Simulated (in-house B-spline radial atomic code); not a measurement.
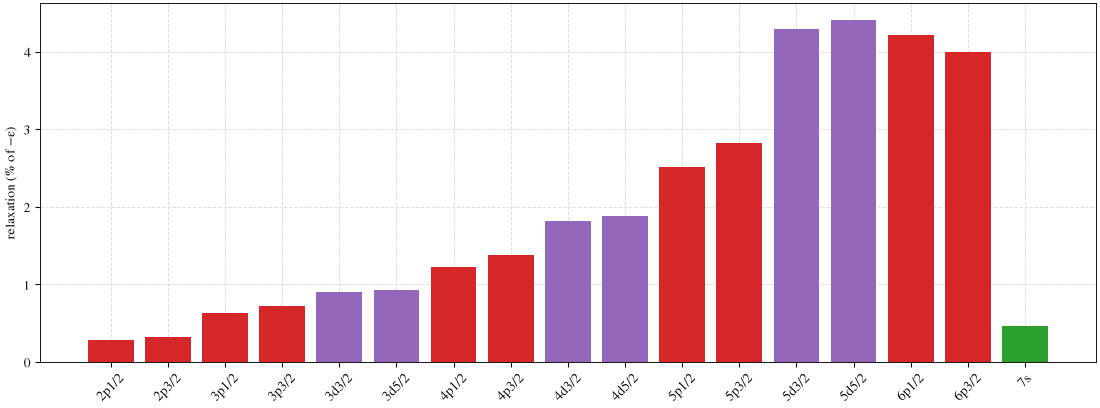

Fm⁺ (Z = 100, 99 electrons); electrons: [Rn] 5f12 7s1 (open shells shared over both j by 2j + 1). The calculation used an in-house B-spline radial code at this level: Dirac-Hartree-Fock, average of configuration, Fermi nucleus, basis-set limit. One electron is taken from each of the shells shown in turn, and the ion is relaxed; bars are coloured by l. The plot shows the relaxation energy, Koopmans' value −ε less the difference of self-consistent energies, as a share of −ε.

Question: Read the relaxation energies.

Answer: Among the shells shown the largest bar is that of 5d5/2. 2p1/2: −ε = 26.88 keV, relaxed 26.80 keV, relaxation 77.1 eV (0.29 %); 2p3/2: −ε = 21.02 keV, relaxed 20.95 keV, relaxation 69.1 eV (0.33 %); 3p1/2: −ε = 6871 eV, relaxed 6827 eV, relaxation 43.8 eV (0.64 %); 3p3/2: −ε = 5481 eV, relaxed 5442 eV, relaxation 39.3 eV (0.72 %); 3d3/2: −ε = 4821 eV, relaxed 4777 eV, relaxation 43.4 eV (0.90 %); 3d5/2: −ε = 4555 eV, relaxed 4513 eV, relaxation 42.0 eV (0.92 %); 4p1/2: −ε = 1800 eV, relaxed 1778 eV, relaxation 22.0 eV (1.2 %); 4p3/2: −ε = 1419 eV, relaxed 1399 eV, relaxation 19.7 eV (1.4 %).

Cost: 18 timed runs behind this took 2.3 to 3.2 s of wall time each (median 2.9 s), on one thread (processor not recorded).
